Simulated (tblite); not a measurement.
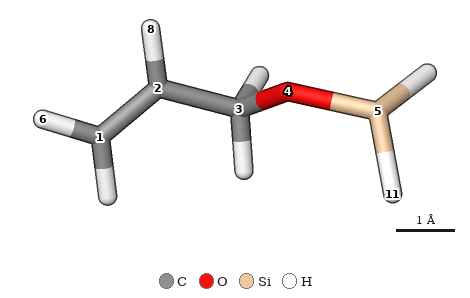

**Figure 1.** The starting structure (stick view, seen at a tilt; atoms are numbered from 1 in the order of the input). Bond lengths as drawn: C–C 1.32 to 1.49 Å, C–H 1.08 to 1.10 Å, C–O 1.42 Å, H–Si 1.46 Å and O–Si 1.61 Å.

C3H7OSi: geometry relaxation (part 1 of 2)

System: C3H7OSi, multiplicity 2, SMILES C=CCO[SiH2].
Method: GFN1-xTB, R-SCC, GBSA solvent benzene (tblite 0.8.0).

The geometry comes from this level: GFN2-xTB.

### What the program printed
```
step      energy/Eh       max grad     grad norm
   0    -16.627470786    3.138e-02    4.665e-02
   1    -16.632944429    1.798e-02    3.882e-02
   2    -16.635319686    1.504e-02    3.316e-02
   3    -16.635993614    1.965e-02    3.649e-02
   4    -16.636571562    7.134e-03    1.644e-02
   5    -16.636976172    5.839e-03    1.219e-02
   6    -16.637303806    5.331e-03    1.308e-02
   7    -16.637797856    5.699e-03    1.384e-02
   8    -16.638505857    1.366e-02    2.775e-02
   9    -16.639487969    9.264e-03    1.783e-02
  10    -16.640650516    1.012e-02    1.864e-02
  11    -16.641601032    1.124e-02    1.752e-02
  12    -16.641959935    1.058e-02    1.908e-02
  13    -16.642415094    3.977e-03    8.908e-03
  14    -16.642613469    3.781e-03    8.568e-03
  15    -16.642804623    4.049e-03    1.008e-02
  16    -16.643016428    7.396e-03    1.277e-02
  17    -16.643280577    3.153e-03    9.291e-03
  18    -16.643664156    4.293e-03    1.032e-02
  19    -16.644150015    7.586e-03    1.761e-02
  20    -16.644720246    5.616e-03    1.378e-02
  21    -16.645264456    3.393e-03    1.015e-02
  22    -16.645408075    6.402e-03    1.526e-02
  23    -16.645639073    3.469e-03    6.835e-03
  24    -16.645718140    1.820e-03    5.389e-03
  25    -16.645797694    1.545e-03    4.749e-03
  26    -16.645841408    4.481e-03    8.745e-03
  27    -16.645891936    2.080e-03    4.557e-03
  28    -16.645909099    1.172e-03    2.929e-03
  29    -16.645938085    1.215e-03    2.987e-03
  30    -16.645973897    1.688e-03    3.120e-03
  31    -16.646011526    1.638e-03    3.457e-03
  32    -16.646021070    5.570e-04    1.332e-03
converged: True - CONVERGENCE: NORM OF PROJECTED GRADIENT <= PGTOL
final geometry (angstrom)
C     -0.876411     0.172154     2.154222
C      0.093700     0.152759     1.255019
C     -0.025923     0.735164    -0.129954
O      0.416029    -0.195541    -1.101249
Si     0.906481    -1.312951    -2.163118
H     -0.745358    -0.236280     3.147335
H     -1.847140     0.608188     1.952809
H      1.058913    -0.296575     1.473178
H      0.598299     1.638476    -0.199250
H     -1.064535     1.019109    -0.345953
H     -0.283718    -1.687454    -2.935243
H      1.769662    -0.597069    -3.107796
Total energy: -10445.53635852 kcal/mol
  MO   occupation   energy/eV
  11     2.0000     -13.4010
  12     2.0000     -12.9157
  13     2.0000     -12.2121
  14     2.0000     -11.9544
  15     1.0000      -8.4800
  16     0.0000      -6.8065
  17     0.0000      -4.7789
  18     0.0000      -3.8645
  19     0.0000      -3.4401
dipole: 1.8287 D, components -0.3181 0.9696 1.5175
Charges: C1=-0.0745 C2=-0.0360 C3=+0.2047 O4=-0.4021 Si5=+0.2593 H6=+0.0394 H7=+0.0348 H8=+0.0391 H9=+0.0397 H10=+0.0356 H11=-0.0704 H12=-0.0695
```

### Trajectory as extended XYZ (Å, eV, eV/Å), 18 of the 33 frames kept, from step=0 to step=32
```
12
Properties=species:S:1:pos:R:3:forces:R:3 step=0 energy=-452.45653
C    -0.9317    0.2636    2.1136   -0.0166   0.0309  -0.0501
C     0.1443    0.2247    1.3487    0.0897  -0.0464   0.2103
C     0.1295    0.4062   -0.1319   -0.3110   0.7408   0.7063
O     0.6921   -0.7409   -0.7482   -0.0792   0.0870  -0.7701
Si    0.7650   -1.1050   -2.3188    0.8332  -1.6139  -0.4452
H    -0.8774    0.1177    3.1785   -0.0235  -0.0108   0.1895
H    -1.9103    0.4576    1.7052   -0.1857   0.0338  -0.0201
H     1.1199    0.0164    1.7666    0.1717  -0.0352   0.0830
H     0.7325    1.2803   -0.4128   -0.0503   0.0734   0.0657
H    -0.8931    0.5591   -0.4949   -0.0551   0.0642  -0.0076
H    -0.5475   -1.3107   -2.9181   -0.1003   0.3907   0.0108
H     1.5767   -0.1690   -3.0880   -0.2727   0.2856   0.0276
12
Properties=species:S:1:pos:R:3:forces:R:3 step=2 energy=-452.67011
C    -0.9429    0.2646    2.1282    0.6774   0.0111  -0.6795
C     0.1558    0.2211    1.3717   -0.7736   0.0092   0.1174
C     0.1168    0.4343   -0.1084    0.2216  -0.2686  -0.2843
O     0.6730   -0.7081   -0.8099   -0.1255   0.1840  -0.5997
Si    0.8342   -1.2394   -2.3555   -0.0624   0.1474   0.2666
H    -0.8817    0.1177    3.1861   -0.1048  -0.0345   0.4179
H    -1.9211    0.4602    1.7051    0.0431  -0.0020   0.0735
H     1.1353    0.0131    1.7754    0.1277  -0.0385   0.1550
H     0.7305    1.2958   -0.4041   -0.1170   0.1213   0.1903
H    -0.9013    0.5695   -0.4900   -0.0628   0.1764   0.2075
H    -0.5465   -1.2767   -2.9156    0.3755   0.0051   0.0474
H     1.5479   -0.1522   -3.0830   -0.1992  -0.3109   0.0878
12
Properties=species:S:1:pos:R:3:forces:R:3 step=4 energy=-452.70418
C    -0.9370    0.2649    2.1238   -0.0174  -0.0018   0.0907
C     0.1485    0.2194    1.3727    0.2931  -0.1769  -0.3669
C     0.1226    0.4245   -0.1200   -0.1037   0.1989   0.1041
O     0.6643   -0.6930   -0.8341   -0.0145   0.0310  -0.2714
Si    0.8416   -1.2532   -2.3538   -0.0581   0.1061  -0.0089
H    -0.8859    0.1174    3.1941   -0.0713   0.0318   0.0232
H    -1.9193    0.4603    1.7078    0.0520  -0.0098   0.0555
H     1.1385    0.0120    1.7807   -0.1716   0.0182   0.0319
H     0.7271    1.3033   -0.3964   -0.1254   0.0186   0.1756
H    -0.9044    0.5773   -0.4820    0.0314   0.1293   0.1660
H    -0.5331   -1.2720   -2.9137    0.2789  -0.0682  -0.0114
H     1.5371   -0.1608   -3.0793   -0.0935  -0.2772   0.0117
12
Properties=species:S:1:pos:R:3:forces:R:3 step=6 energy=-452.72410
C    -0.9326    0.2646    2.1249    0.2741  -0.0443  -0.1512
C     0.1546    0.2099    1.3615   -0.2736  -0.1195   0.2196
C     0.1210    0.4282   -0.1220   -0.0535   0.0767   0.0364
O     0.6570   -0.6793   -0.8591   -0.0600   0.1797   0.1317
Si    0.8463   -1.2626   -2.3565    0.0132  -0.0350  -0.1109
H    -0.8913    0.1189    3.1988    0.0105   0.0407  -0.0940
H    -1.9161    0.4600    1.7119    0.0496  -0.0059   0.0276
H     1.1340    0.0117    1.7855    0.0142  -0.0373   0.0040
H     0.7199    1.3098   -0.3837   -0.0285   0.0992   0.0953
H    -0.9059    0.5883   -0.4696   -0.0706   0.1161   0.0925
H    -0.5133   -1.2718   -2.9139    0.0606  -0.1311  -0.1208
H     1.5264   -0.1778   -3.0775    0.0641  -0.1394  -0.1303
12
Properties=species:S:1:pos:R:3:forces:R:3 step=8 energy=-452.75681
C    -0.9093    0.2525    2.1316   -0.7022   0.1260  -0.6354
C     0.1583    0.1687    1.3548   -0.1235   0.1709   0.2804
C     0.1039    0.4543   -0.1147    0.1191  -0.1217   0.0593
O     0.6287   -0.6151   -0.9088   -0.1288   0.2537   0.2344
Si    0.8621   -1.2909   -2.3573    0.0236  -0.0231   0.0293
H    -0.8961    0.1294    3.1928    0.1729  -0.1022   0.4427
H    -1.9065    0.4603    1.7198    0.4097  -0.0795   0.1214
H     1.1294   -0.0024    1.7954    0.2520  -0.1633  -0.0809
H     0.6969    1.3503   -0.3295    0.0394   0.1119   0.0278
H    -0.9280    0.6418   -0.4209   -0.1494   0.0449  -0.0374
H    -0.4664   -1.3070   -2.9497   -0.1928  -0.2296  -0.1917
H     1.5271   -0.2419   -3.1136    0.2800   0.0120  -0.2500
12
Properties=species:S:1:pos:R:3:forces:R:3 step=9 energy=-452.78353
C    -0.9094    0.2473    2.1254   -0.4764   0.0224   0.0518
C     0.1589    0.1503    1.3566   -0.0080   0.2958   0.1025
C     0.0960    0.4672   -0.1090    0.0604  -0.0023   0.1208
O     0.6120   -0.5772   -0.9271   -0.0629   0.0605  -0.0700
Si    0.8692   -1.3027   -2.3551   -0.0370   0.1240   0.1942
H    -0.8943    0.1332    3.1967    0.1589  -0.1031   0.1508
H    -1.8959    0.4595    1.7247    0.0640  -0.0084  -0.0588
H     1.1317   -0.0137    1.7983    0.2117  -0.1902  -0.1062
H     0.6855    1.3737   -0.2999    0.0280   0.0530   0.0209
H    -0.9424    0.6710   -0.3958   -0.0448  -0.0116  -0.0438
H    -0.4475   -1.3330   -2.9745   -0.1978  -0.2480  -0.1501
H     1.5363   -0.2757   -3.1402    0.3038   0.0078  -0.2121
12
Properties=species:S:1:pos:R:3:forces:R:3 step=11 energy=-452.84103
C    -0.9146    0.2296    2.1298   -0.0267   0.0002   0.5778
C     0.1593    0.1300    1.3714    0.0484   0.3064  -0.1825
C     0.0718    0.5113   -0.0808    0.0387   0.1299   0.0312
O     0.5675   -0.4805   -0.9659   -0.0336  -0.0480  -0.3522
Si    0.8696   -1.2949   -2.3390   -0.0740   0.1712   0.0165
H    -0.8759    0.1328    3.2090   -0.0152  -0.1670  -0.0590
H    -1.8846    0.4611    1.7229   -0.1832   0.0465  -0.0728
H     1.1422   -0.0604    1.7892    0.0147  -0.1302  -0.1020
H     0.6578    1.4333   -0.2223    0.0113  -0.0413  -0.0256
H    -0.9749    0.7419   -0.3345    0.0960  -0.0810  -0.0296
H    -0.4131   -1.4333   -3.0517    0.0378  -0.1036   0.1054
H     1.5948   -0.3709   -3.2281    0.0858  -0.0830   0.0927
12
Properties=species:S:1:pos:R:3:forces:R:3 step=13 energy=-452.86318
C    -0.9187    0.2284    2.1488    0.1470   0.0432   0.0281
C     0.1546    0.1470    1.3787    0.1406  -0.0290  -0.0691
C     0.0665    0.5327   -0.0738   -0.0232   0.0226  -0.0445
O     0.5464   -0.4433   -0.9949   -0.0482   0.1084   0.0141
Si    0.8659   -1.2836   -2.3409    0.0126  -0.0321  -0.0474
H    -0.8704    0.1145    3.2216   -0.0674  -0.1589   0.0428
H    -1.8859    0.4638    1.7238   -0.0589   0.0384   0.1172
H     1.1453   -0.0868    1.7744   -0.2045   0.0099  -0.1076
H     0.6527    1.4525   -0.2015    0.0481   0.0337  -0.0832
H    -0.9795    0.7588   -0.3185   -0.0064   0.0162  -0.0476
H    -0.4003   -1.4761   -3.0682    0.0330  -0.0261   0.1014
H     1.6233   -0.4081   -3.2496    0.0273  -0.0263   0.0958
12
Properties=species:S:1:pos:R:3:forces:R:3 step=15 energy=-452.87378
C    -0.9095    0.2337    2.1588   -0.2082   0.0116  -0.0031
C     0.1543    0.1566    1.3760   -0.0138  -0.1176  -0.1523
C     0.0636    0.5469   -0.0771   -0.0118   0.0424  -0.0760
O     0.5318   -0.4171   -1.0183   -0.0051   0.0751   0.1682
Si    0.8678   -1.2848   -2.3424    0.0509  -0.0745   0.0776
H    -0.8748    0.0872    3.2331    0.0219  -0.0934  -0.1378
H    -1.8878    0.4686    1.7391    0.1587   0.0309   0.1975
H     1.1348   -0.1006    1.7586    0.0781  -0.0130  -0.0064
H     0.6550    1.4649   -0.2011   -0.0008   0.0330  -0.0789
H    -0.9821    0.7682   -0.3161   -0.0787   0.1027  -0.0446
H    -0.3912   -1.4967   -3.0632   -0.0384  -0.0220   0.0299
H     1.6380   -0.4269   -3.2473    0.0472   0.0248   0.0259
12
Properties=species:S:1:pos:R:3:forces:R:3 step=17 energy=-452.88674
C    -0.9020    0.2378    2.1678   -0.0314  -0.1500  -0.1296
C     0.1486    0.1543    1.3630   -0.1238  -0.0237  -0.0205
C     0.0546    0.5723   -0.0872   -0.0102   0.0376   0.0791
O     0.5137   -0.3780   -1.0394    0.0629  -0.1125   0.0398
Si    0.8744   -1.2911   -2.3311    0.0081   0.0293   0.1310
H    -0.8782    0.0448    3.2340    0.1592  -0.0529  -0.1037
H    -1.8815    0.4794    1.7750   -0.0477   0.1287   0.0347
H     1.1264   -0.1198    1.7379    0.1318  -0.0364  -0.0331
H     0.6562    1.4864   -0.2045   -0.0785   0.0284  -0.0317
H    -0.9933    0.7937   -0.3138   -0.0804   0.1621  -0.0593
H    -0.3807   -1.5276   -3.0569    0.0122  -0.0017   0.0402
H     1.6619   -0.4522   -3.2449   -0.0022  -0.0089   0.0531
12
Properties=species:S:1:pos:R:3:forces:R:3 step=19 energy=-452.91039
C    -0.8929    0.2206    2.1680   -0.3696  -0.1084   0.0694
C     0.1298    0.1487    1.3360    0.3901   0.1263  -0.1625
C     0.0307    0.6221   -0.1032    0.0912  -0.0406   0.2073
O     0.4919   -0.3278   -1.0497    0.0354  -0.2661  -0.2139
Si    0.8856   -1.2969   -2.2956   -0.0526   0.1204   0.1406
H    -0.8565   -0.0472    3.2150    0.2473  -0.0512   0.0093
H    -1.8819    0.5231    1.8472   -0.0063   0.0952  -0.1172
H     1.1198   -0.1569    1.6867   -0.2041  -0.0063  -0.1859
H     0.6491    1.5261   -0.2248   -0.1452   0.0260   0.1082
H    -1.0165    0.8596   -0.3267   -0.0086   0.1078  -0.0439
H    -0.3641   -1.5796   -3.0300    0.1321   0.0582   0.0774
H     1.7052   -0.4916   -3.2231   -0.1097  -0.0614   0.1112
12
Properties=species:S:1:pos:R:3:forces:R:3 step=21 energy=-452.94072
C    -0.8980    0.1844    2.1618   -0.0844   0.1268  -0.0192
C     0.1082    0.1611    1.3041    0.1744   0.0641  -0.1430
C     0.0055    0.6727   -0.1149    0.1042   0.0597  -0.0701
O     0.4641   -0.2893   -1.0598   -0.1074   0.0653   0.0741
Si    0.8995   -1.3052   -2.2417    0.0070  -0.0331   0.0208
H    -0.7980   -0.1646    3.1772    0.0903  -0.0500   0.1228
H    -1.8761    0.5861    1.9217    0.0376  -0.0706  -0.1212
H     1.0933   -0.2027    1.6024   -0.1725  -0.0420  -0.1132
H     0.6261    1.5764   -0.2411   -0.0597  -0.0648   0.1584
H    -1.0329    0.9453   -0.3507    0.0157  -0.0674   0.0097
H    -0.3315   -1.6269   -2.9827    0.0853   0.0436   0.0186
H     1.7398   -0.5373   -3.1765   -0.0905  -0.0315   0.0623
```

Run time: the tblite run behind this (12 atoms in its input) took 0.5 s of wall time on one thread of Intel Xeon 6975P-C (Granite Rapids). The host was shared with other jobs, which can slow a run.
